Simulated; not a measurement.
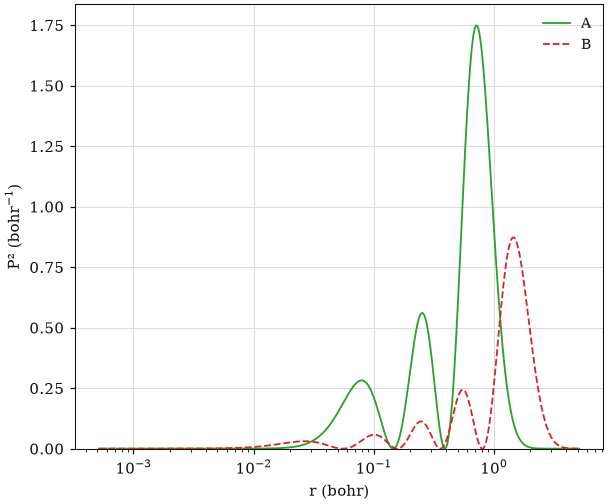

The berkelium ion Bk³⁺ in the configuration [Xe] 4f14 5d10 5f9 6s1 6p6 (both spins equally filled). Method: scalar-relativistic Kohn-Sham, PBE, spin-polarised, spherical densities, finite nucleus; computed with the in-house radial solver.

The plot shows the radial probability densities P² of 6p and 5d.

**Which curve belongs to which orbital?**

A is 5d; B is 6p. 5d: outer maximum at 0.717 bohr, ⟨r⟩ = 0.789 bohr, 2 nodes, eigenvalue −149.7 eV; 6p: outer maximum at 1.45 bohr, ⟨r⟩ = 1.63 bohr, 4 nodes, eigenvalue −50.5 eV.

The run behind this took 0.34 s on one thread (processor not recorded).
